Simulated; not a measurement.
# Bands, cutoff and cost in G0W0 for HfS2/HfS2/HfS2 (1T multilayer)

Aim: see how the G0W0 gap of HfS2/HfS2/HfS2 (1T multilayer) on PBE moves with empty bands and screening cutoff, and what each rung costs.

Main program and level: unnamed code; G0W0 on PBE, plane waves, PAW; PAW set soft_1.

## Step 1: The starting structure

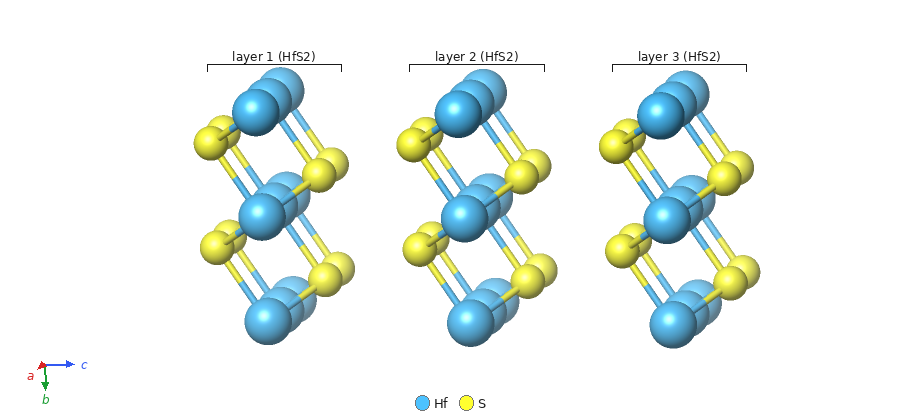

The cell as given, from the side, with the c axis across the page (hafnium blue, sulfur yellow). 2×2×1 cells are drawn. Some periodic images of atoms are drawn too.

The cell holds 9 atoms: 3 Hf and 6 S. Cell: a = 3.614 Å, b = 3.614 Å, c = 52.100 Å, α = 90.0°, β = 90.0°, γ = 120.0°. Regions: layer 1 (HfS2), 3 atoms (1 Hf and 2 S); layer 2 (HfS2), 3 atoms (1 Hf and 2 S); layer 3 (HfS2), 3 atoms (1 Hf and 2 S). Vacuum lies along c.

The structure was relaxed with PBE-D3(BJ). The runs that relaxed it are not among those shown. Spin-orbit coupling is left out unless a step names it. The Coulomb interaction is cut off across the vacuum.

## Step 2: 313 empty bands, screening to 38 eV

G0W0 replaces the xc potential by the self-energy, built once from these orbitals. Only a window of levels is corrected, while the sums run over the empty bands that the input names. This step takes PAW set soft_1 files.

input.yaml

```yaml
crystal:
  lattice:
    - [3.6143115939, 0.0, 0.0]
    - [-1.8071557969, 3.1300856575, 0.0]
    - [0.0, 0.0, 52.1]
  atoms:
    - { symbol: Hf, position: [0.0, 0.0, 0.3890936916] }
    - { symbol: S, position: [0.3333333333, 0.6666666667, 0.4169792864] }
    - { symbol: S, position: [0.6666666667, 0.3333333333, 0.3611506974] }
    - { symbol: Hf, position: [0.0, 0.0, 0.5] }
    - { symbol: S, position: [0.3333333333, 0.6666666667, 0.5278709897] }
    - { symbol: S, position: [0.6666666667, 0.3333333333, 0.4721290103] }
    - { symbol: Hf, position: [0.0, 0.0, 0.6109063084] }
    - { symbol: S, position: [0.3333333333, 0.6666666667, 0.6388493026] }
    - { symbol: S, position: [0.6666666667, 0.3333333333, 0.5830207136] }
  periodic: [true, true, false]
kpoints:
  mp_grid: { grid: [6, 6, 1] }
hamiltonian:
  xc: pbe
  pseudopotentials: { kind: paw, paw: { folder: soft_1 } }
scf:
  occupations: { method: fixed }
gw:
  n_empty_bands: 313
  ecut_chi: 38
  qp_bands: [v3, c3]
  qp_kpoints: band_edges
  screening: { model: contour_deformation }
```

Run with:

```
$ dft run input.yaml --threads 3 --pin off --max-ram 92160MiB --backend cuda --events-out ev --progress --plain --runs-dir out --devices 1 --max-vram 13GiB
```

Numbers of over 12 decimals in the logs are rounded to 6 here.

Log:

```text
GPUs: using 1 of 1 available (devices: 1).
Engine: dft, x86_64-unknown-linux-gnu
Pseudopotentials: kind: paw
Pseudopotential: Hf, paw, valence charge 26, recommended cutoff 420 eV (normal), soft_1/Hf.paw
Pseudopotential: S, paw, valence charge 6, recommended cutoff 420 eV (normal), soft_1/S.paw
Functional definition: PBE
  parameter kappa = 0.804
  parameter beta = 0.066725
  exchange = pbe_x(kappa = kappa, mu = beta*pi^2/3)
  correlation = pbe_c(beta = beta)
device memory: the entry about to start is reckoned to put 5.1 GiB on a device that reports 47.8 GiB free (of which the cap on the GPU budget leaves the run 13.0 GiB)
GPU FFT provider: cuFFT
GPU libraries: cuBLAS 13.8.2, cuFFT 12.4.0, cuSOLVER 12.3.4
Crystal: 9 atoms, lattice volume = 589.413 Å³
Basis set: ecut = 420 eV, 11395 PW (Γ)
Bands: 69, of which v1, the nominal top of the filled ones, is band 57 counted from 1 (56 counted from 0)
Symmetry: 12 space group operations
Space group: P-3m1 (ITA 164), of the structure as read, at distance tolerance 8.4e-5 Å
k-points: 7 of 36
Non-local potential: Hf, projectors of the file, l = 0: 3, l = 1: 2, l = 2: 2, l = 3: 3
Non-local potential: S, projectors of the file, l = 0: 2, l = 1: 2, l = 2: 1
PAW form: soft (Blöchl's): semilocal exchange-correlation on the pseudo side does not see the compensation charge
PAW one-centre angular grid: Hf, 590 points (default); XC on 64 Gauss nodes
PAW one-centre angular grid: S, 110 points (default); XC on 64 Gauss nodes
Initial density: superposition of atomic densities (neutral atoms: chi_scale 0, normalization atom)
Initial wavefunctions: pseudopotential atomic-orbital guess
GPU buffer pool allocated for 225000 grid points (all kernels)
GPU transforms: local potential and band sums: pruned to the plane-wave sphere, on 25×25×360
Functional: x = pbe(κ = 0.804, μ = 0.219515), c = pbe(β = 0.066725)
SCF iter   1: F=—  HF=-52595.586385 eV  |F-HF|=—  |Δ(HF+E_count)|=         —  Δρ=3.07e-2  dr2=8.85e0  ethr=3.10e-3  ⟨swp⟩=7.0  Hψ=2337  notcnv=0  defer=59
preconditioner: auto → Resta (q_TF=auto, 2.075 Å⁻¹)  ε∞=2.6  [insulator: Δε(μ)=2.066 eV  Ē_g=11.606 eV  n_scr=88 (ndim 8)  ℏωp=14.5 eV  f_vac=0.657  ε∞_Penn≈2.6  vacuum switching on, ρ_ref=9.8e-3 e/Å³]
SCF iter   2: F=—  HF=-52593.135429 eV  |F-HF|=—  |Δ(HF+E_count)|=    2.45e0  Δρ=1.20e-2  dr2=9.48e-1  ethr=3.10e-3  ⟨swp⟩=4.3  Hψ=1163  notcnv=0  defer=57
SCF iter   3: F=—  HF=-52592.977723 eV  |F-HF|=—  |Δ(HF+E_count)|=   1.58e-1  Δρ=6.05e-3  dr2=1.77e-1  ethr=8.31e-4  ⟨swp⟩=3.1  Hψ=1090  notcnv=0  defer=65
SCF iter   4: F=—  HF=-52592.986269 eV  |F-HF|=—  |Δ(HF+E_count)|=   8.55e-3  Δρ=2.62e-3  dr2=2.55e-2  ethr=1.55e-4  ⟨swp⟩=3.1  Hψ=918  notcnv=0  defer=70
SCF iter   5: F=—  HF=-52592.991005 eV  |F-HF|=—  |Δ(HF+E_count)|=   4.74e-3  Δρ=5.92e-4  dr2=5.58e-3  ethr=2.24e-5  ⟨swp⟩=3.3  Hψ=1116  notcnv=0  defer=70
SCF iter   6: F=—  HF=-52592.989277 eV  |F-HF|=—  |Δ(HF+E_count)|=   1.73e-3  Δρ=2.82e-4  dr2=2.35e-3  ethr=4.89e-6  ⟨swp⟩=3.9  Hψ=1014  notcnv=0  defer=70
SCF iter   7: F=—  HF=-52592.989038 eV  |F-HF|=—  |Δ(HF+E_count)|=   2.39e-4  Δρ=1.21e-4  dr2=1.04e-4  ethr=2.07e-6  ⟨swp⟩=3.1  Hψ=856  notcnv=0  defer=69
SCF iter   8: F=—  HF=-52592.989078 eV  |F-HF|=—  |Δ(HF+E_count)|=   4.01e-5  Δρ=5.13e-5  dr2=1.38e-5  ethr=9.09e-8  ⟨swp⟩=3.3  Hψ=1059  notcnv=0  defer=59
SCF iter   9: F=—  HF=-52592.989100 eV  |F-HF|=—  |Δ(HF+E_count)|=   2.19e-5  Δρ=1.45e-5  dr2=1.10e-6  ethr=1.21e-8  ⟨swp⟩=2.7  Hψ=976  notcnv=0  defer=56
SCF iter  10: F=—  HF=-52592.989100 eV  |F-HF|=—  |Δ(HF+E_count)|=   2.38e-7  Δρ=5.58e-6  dr2=3.57e-7  ethr=9.69e-10  ⟨swp⟩=3.6  Hψ=1187  notcnv=0  defer=56
SCF iter  11: F=-52592.989100 eV  HF=-52592.989100 eV  |F-HF|=1.18e-8  |Δ(HF+E_count)|=   9.26e-8  Δρ=1.80e-6  dr2=2.53e-8  ethr=8.77e-11  ⟨swp⟩=25.3  Hψ=3756  notcnv=0
SCF 1 converged in 11 iterations: F = -52592.989100 eV  dr2 = 2.53e-8
  greatest PAW one-centre occupation: 0.999 electrons in one spin orbital (limit 2), on the Hf atom at site 6 (counted from 0), in its partial waves of l = 0
device memory: the entry about to start is reckoned to put 6.1 GiB (of the 6.2 GiB reckoned in all, the device holds 0.1 GiB already) on a device that reports 44.1 GiB free (of which the cap on the GPU budget leaves the run 12.9 GiB)
NSCF: frozen V_eff on 7 k-points
the band table was solved once the SCF had ended and its energy, with any forces and stress, was formed, with the checks that follow a solve (2666 applications of the Hamiltonian). They found nothing against the state; the energy, forces and stress were not computed again (output.eigenvalues in the input reference)
device memory: the entry about to start is reckoned to put 6.0 GiB on a device that reports 44.2 GiB free (of which the cap on the GPU budget leaves the run 13.0 GiB)
NSCF: frozen V_eff on 7 k-points
G₀W₀ screening: q 1/7
[... further progress lines ...]
SCF converged after 11 iterations
Free energy (F): -52592.989100 eV
Harris-Foulkes:  -52592.989100 eV  (|F-HF|=1.18e-8)
Internal energy: -52592.989100 eV  (E = F + TS)
E sigma→0 (E₀):  -52592.989100 eV
Fermi energy:    -6.312516 eV
--- Per-component energies (eV) ---
  E_band       = -2371.262961
  E_kinetic    = 1849.936734
  E_local      = -804723.103791  (includes V_loc(G=0)·N_el)
  E_nonlocal   = 390.285847
  E_hartree    = 400803.943052
  E_xc         = -1332.278149
  E_vxc        = -1259.463685  (∫ρ·V_xc dr)
  E_paw        = -26744.593849  (= ΣΔE_a)
  E_vpaw       = -236.821048  (= ΣTr[D̂ρ^β])
  E_aug_tail   = 0.000246  (compensation charges beyond the density's cutoff)
  E_ewald      = 377162.820811
  E_smearing   = -0.000000  (= −TS)
  E_closure    = 0.000000  (closes the sum)
  Σ components = -52592.989100   (vs F -52592.989100, Δ=0.00e0)
--- Band table (eV; the first three rows and the last of 7) ---
  k-point 0: bands = [... 53 lower, -6.3594, -6.3594, -6.3125, -6.3125, -4.3221, -4.3221, -4.2937, -4.2937, ... 8 higher]
  k-point 1: bands = [... 53 lower, -6.9477, -6.8794, -6.8014, -6.4319, -4.4606, -4.4343, -4.4246, -3.5341, ... 8 higher]
  k-point 2: bands = [... 53 lower, -7.4008, -7.3186, -7.2808, -6.9538, -5.0071, -4.9529, -4.9109, -2.6377, ... 8 higher]
  k-point 6: bands = [... 53 lower, -8.1802, -8.1195, -8.1195, -7.9678, -3.6185, -3.5284, -3.4629, -2.8989, ... 8 higher]
--- G₀W₀: contour deformation, 7 samples at zero and on the imaginary axis and 1 off it, 36 q-points, 313 empty bands' worth ---
  eigenvalues of the whole cell's RPA ε∞ on this k-mesh (on a slab, of 1 + 4πα/V) = 1.2673, 4.6844, 4.6844; static W/v taken at q = 0 is 0.347762
  gw.qp_kpoints: band_edges: 4 of 7 stored k-points solved, in 1 pass; an edge of the gap read off the rows below is read off those points alone
    valence top: of the k-points left out ik 4 came nearest to being solved in a further pass, in band 57 (counted from 1, as in the quasiparticle table): it holds the edge there only if its correction is more favourable than any solved in that band by at least 0.569 eV; those differ by 0.106 eV
    conduction bottom: of the k-points left out ik 5 came nearest to being solved in a further pass, in band 58 (counted from 1, as in the quasiparticle table): it holds the edge there only if its correction is more favourable than any solved in that band by at least 0.875 eV; those differ by 0.159 eV
    ik  band        ε_KS         Σx   Σc(E_QP)       V_xc       Z   E_QP_lin       E_QP  E_QP is
     0    55     -6.3594   -18.6298     2.2062   -16.3398  0.7461    -6.4433    -6.4430  root
     0    56     -6.3125   -18.6690     2.2001   -16.4075  0.7489    -6.3740    -6.3739  root
     0    57     -6.3125   -18.6690     2.2001   -16.4075  0.7489    -6.3740    -6.3739  root
     0    58     -4.3221   -10.7343    -4.2278   -15.8552  0.7516    -3.4034    -3.4290  root
     0    59     -4.3221   -10.7343    -4.2278   -15.8552  0.7516    -3.4034    -3.4290  root
     0    60     -4.2937   -10.7716    -4.2230   -15.9098  0.7479    -3.3499    -3.3785  root
     1    55     -6.8794   -18.1890     2.1324   -15.9597  0.7443    -6.9766    -6.9764  root
     1    56     -6.8014   -17.9999     2.4125   -15.4194  0.7357    -6.9702    -6.9694  root
     1    57     -6.4319   -18.2415     2.3016   -15.8647  0.7429    -6.5072    -6.5070  root
     1    58     -4.4606   -10.4727    -3.9899   -15.2939  0.7534    -3.6078    -3.6293  root
     1    59     -4.4343   -10.4788    -4.0060   -15.3372  0.7496    -3.5579    -3.5819  root
     1    60     -4.4246   -10.4768    -4.0181   -15.3404  0.7504    -3.5560    -3.5792  root
     2    55     -7.3186   -18.4255     2.4754   -15.7786  0.7390    -7.4910    -7.4901  root
     2    56     -7.2808   -17.9972     2.5877   -15.2036  0.7268    -7.4881    -7.4867  root
     2    57     -6.9538   -18.2442     2.4753   -15.6405  0.7364    -7.0826    -7.0821  root
     2    58     -5.0071   -10.0779    -3.7261   -14.5612  0.7570    -4.2342    -4.2500  root
     2    59     -4.9529   -10.1660    -3.6758   -14.6249  0.7536    -4.1522    -4.1699  root
     2    60     -4.9109   -10.3091    -3.6567   -14.7435  0.7551    -4.1163    -4.1332  root
     3    55     -7.4093   -18.6136     2.6592   -15.7326  0.7342    -7.6326    -7.6311  root
     3    56     -7.3136   -18.6911     2.6383   -15.8617  0.7390    -7.5057    -7.5047  root
     3    57     -7.2504   -18.2274     2.5844   -15.4758  0.7335    -7.4184    -7.4176  root
     3    58     -5.2096   -10.2123    -3.5432   -14.4892  0.7572    -4.4619    -4.4759  root
     3    59     -5.1391   -10.3423    -3.4930   -14.6018  0.7535    -4.3562    -4.3726  root
     3    60     -5.1064   -10.3972    -3.4937   -14.6491  0.7555    -4.3327    -4.3482  root
```

Elapsed: 35 s, on 1 × NVIDIA H100 80GB HBM3 (shared by 6 runs) with 3 threads of AMD EPYC 7R13 (Zen 3), shared host; peak memory 1.9 GiB; 54 s of CPU time.

Numbers from this step:

```yaml
bands_summed: 370
plane_waves_in_the_screening_matrix: 299
q_points_in_the_mesh: 36
g0w0_gap_on_the_mesh: 1.898 eV
k_of_the_valence_top: 0, 0, 0
k_of_the_conduction_bottom: 0, -0.5, 0
starting_gap_on_the_mesh: 1.103 eV
z_at_the_valence_top: 0.7489
z_at_the_conduction_bottom: 0.7572
least_direct_g0w0_gap_on_the_computed_points: 2.832 eV
```

The gap on the mesh goes from 1.10 eV to 1.90 eV, a correction of +0.80 eV. Between the two edge states, bare exchange in place of the xc potential would open the gap by 6.54 eV, and correlation takes back 5.74 eV.

## Step 3: 783 empty bands, screening to 70 eV

Bands and screening cutoff are moved together, since each hides the error of the other.

input.yaml: that of step 2 with these lines changed.

```diff
@@ -23,5 +23,6 @@
   occupations: { method: fixed }
+  convergence: { dr2_threshold: 1.0e-10 }
 gw:
-  n_empty_bands: 313
-  ecut_chi: 38
+  n_empty_bands: 783
+  ecut_chi: 70.0
   qp_bands: [v3, c3]
```

Log:

```text
GPUs: using 1 of 1 available (devices: 1).
[...]
GPU FFT provider: cuFFT
GPU libraries: cuBLAS 13.8.2, cuFFT 12.4.0, cuSOLVER 12.3.4
Crystal: 9 atoms, lattice volume = 589.413 Å³
Basis set: ecut = 420 eV, 11395 PW (Γ)
Bands: 69, of which v1, the nominal top of the filled ones, is band 57 counted from 1 (56 counted from 0)
[... 1 set-up line as in the run before ...]
[...]
k-points: 7 of 36
[...]
GPU buffer pool allocated for 225000 grid points (all kernels)
[...]
SCF iter   1: F=—  HF=-52595.586385 eV  |F-HF|=—  |Δ(HF+E_count)|=         —  Δρ=3.07e-2  dr2=8.85e0  ethr=3.10e-3  ⟨swp⟩=7.0  Hψ=2337  notcnv=0  defer=59
[...]
SCF iter  15: F=-52592.989100 eV  HF=-52592.989100 eV  |F-HF|=3.93e-10  |Δ(HF+E_count)|=  4.37e-10  Δρ=4.25e-8  dr2=1.09e-11  ethr=1.00e-12  ⟨swp⟩=4.0  Hψ=1408  notcnv=0
SCF 1 converged in 15 iterations: F = -52592.989100 eV  dr2 = 1.09e-11
[...]
NSCF: frozen V_eff on 7 k-points
[...]
WARN: eigensolver did not converge (k=3): 2 band(s) unlocked after 6 eigensolves, warm-restarted (20 sweeps on the last) at ethr=1.36e-11 eV (storage-precision floor; scheduled 1.00e-12 eV) (lowest unlocked band 843, counted from 0; max residual 2.19e-4 eV among the unlocked bands, 2.19e-4 eV over every band; other slots of this pass that fall short are told together in one closing line; warning suppressed until the next SCF loop or pass starts)
G₀W₀ screening: q 1/7
[... further progress lines ...]
SCF converged after 15 iterations
Free energy (F): -52592.989100 eV
[...]
band pass: the eigensolver left bands unlocked in 1 slot; of largest residual, k=3: 1 band unlocked, the lowest band 844 (counted from 1), max residual 8.17e-5 eV over all its bands; `*` marks the rows of those k-points, and any row can be off: every row's sums read bands of every k-point
[...]
0    55     -6.3593   -18.6298     1.9049   -16.3398  0.7372    -6.7481    -6.7444  root
     0    56     -6.3125   -18.6690     1.8937   -16.4075  0.7399    -6.6835    -6.6803  root
     0    57     -6.3125   -18.6690     1.8937   -16.4075  0.7399    -6.6835    -6.6803  root
     0    58     -4.3222   -10.7344    -4.4918   -15.8553  0.7454    -3.6811    -3.6932  root
     0    59     -4.3222   -10.7344    -4.4918   -15.8553  0.7454    -3.6811    -3.6932  root
     0    60     -4.2937   -10.7716    -4.4847   -15.9098  0.7417    -3.6265    -3.6403  root
     1    55     -6.8794   -18.1890     1.8469   -15.9597  0.7362    -7.2657    -7.2619  root
     1    56     -6.8014   -17.9999     2.1466   -15.4194  0.7268    -7.2409    -7.2353  root
[...]
2    57     -6.9537   -18.2442     2.2019   -15.6405  0.7274    -7.3602    -7.3555  root
     2    58     -5.0072   -10.0780    -3.9648   -14.5612  0.7511    -4.4819    -4.4887  root
     2    59     -4.9529   -10.1660    -3.9143   -14.6249  0.7475    -4.4004    -4.4083  root
     2    60     -4.9109   -10.3091    -3.8999   -14.7436  0.7487    -4.3689    -4.3764  root
     3    55     -7.4093   -18.6136     2.3896   -15.7326  0.7263    -7.9082    -7.9007  root *
     3    56     -7.3136   -18.6910     2.3608   -15.8617  0.7310    -7.7886    -7.7820  root *
     3    57     -7.2504   -18.2273     2.3192   -15.4758  0.7245    -7.6887    -7.6827  root *
     3    58     -5.2097   -10.2123    -3.7789   -14.4893  0.7512    -4.7057    -4.7117  root *
     3    59     -5.1391   -10.3423    -3.7305   -14.6018  0.7472    -4.6028    -4.6100  root *
     3    60     -5.1064   -10.3972    -3.7355   -14.6491  0.7490    -4.5834    -4.5900  root *
[key lines of the parts left out:]
Fermi energy:    -6.312496 eV
```

Elapsed: 42 s, on 1 × NVIDIA H100 80GB HBM3 (shared by 6 runs) with 3 threads; peak memory 3.1 GiB; 67 s of CPU time.

This step gave:

```
bands summed                                 : 840
plane waves in the screening matrix          : 845
q-points in the mesh                         : 36
G0W0 gap on the mesh                         : 1.969 eV
k of the valence top                         : 0, 0, 0
k of the conduction bottom                   : 0, -0.5, 0
starting gap on the mesh                     : 1.103 eV
Z at the valence top                         : 0.7399
Z at the conduction bottom                   : 0.7512
least direct G0W0 gap on the computed points : 2.867 eV
```

Against the run with 6×6×1 mesh, 313 empty bands, screening to 38 eV, PAW set soft_1 files, the gap moves by +0.07 eV.

## Step 4: The runs together

Times are wall times on 1 × NVIDIA H100 80GB HBM3 (shared by 6 runs) with 3 threads of AMD EPYC 7R13 (Zen 3), shared host, good to a factor of about two.

```csv
mesh,files,frequency,bands summed,cutoff (eV),start (eV),G0W0 (eV),time,host memory (GiB)
6×6×1,PAW set soft_1,contour deformation,370,38,1.103,1.898,35 s,1.9
6×6×1,PAW set soft_1,contour deformation,840,70,1.103,1.969,42 s,3.1
```

The parts of the quasiparticle energy at the two band edges (eV; QP = start + Σx + Σc − Vxc):

```csv
run,edge,start,Σx,Σc,Vxc,Z,QP
370 bands,valence top,-6.31,-18.67,2.20,-16.41,0.75,-6.37
370 bands,conduction bottom,-5.21,-10.21,-3.54,-14.49,0.76,-4.48
840 bands,valence top,-6.31,-18.67,1.89,-16.41,0.74,-6.68
840 bands,conduction bottom,-5.21,-10.21,-3.78,-14.49,0.75,-4.71
```

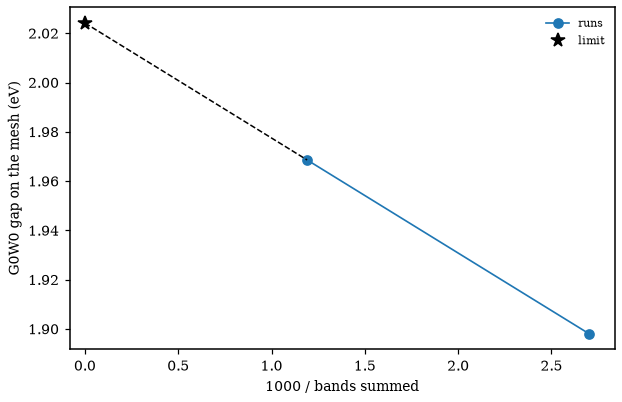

The gap against one over the number of bands; the dashed line carries the two highest rungs to the limit.

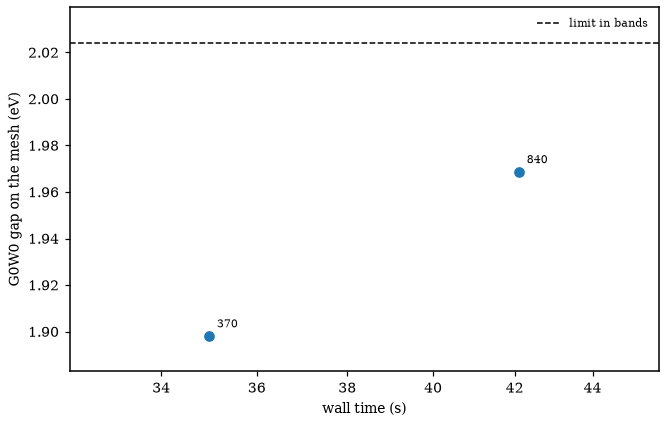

Result against wall time.

## Step 5: Results

* 370 bands, 38 eV: 1.898 eV
* 840 bands, 70 eV: 1.969 eV
* estimated limit in bands and cutoff: 2.02 eV
* mesh and start: 6×6×1, PBE

What this shows: A line in one over the bands through the two rungs gives 2.02 eV, +0.06 eV from the top rung; with two points alone it is an unchecked estimate. The rungs stand 0.13 eV (370 bands) and 0.06 eV (840 bands) from it. From 370 to 840 bands the gap moves by +0.07 eV. Σc changes by −0.31 eV at the valence top and −0.24 eV at the conduction bottom, so the levels themselves move more than the gap between them. The mesh in the plane is coarse for a sheet; gap and any exciton binding can still move on denser ones. The many-body steps are scalar-relativistic: spin-orbit coupling is not in them.

[Paths, hosts, dates, memory and timing lines, banners, echoed tables and standing remarks are left out of the program output.]

[Logs are printed without paths, hosts, clocks, repeated set-up lines and the standing remarks that a program may print on its own settings, such as how far it seeks lower states.]

[Runs of the session that timed out or met a known fault of the program may be left out.]

[Cells called generated may have been cut or substituted from an entry of the Crystallography Open Database or the Materials Project.]

[Hosts, paths, dates, database ids (printed as entryN), source tags and the programs' standing remarks are cut or masked in the printed files.]
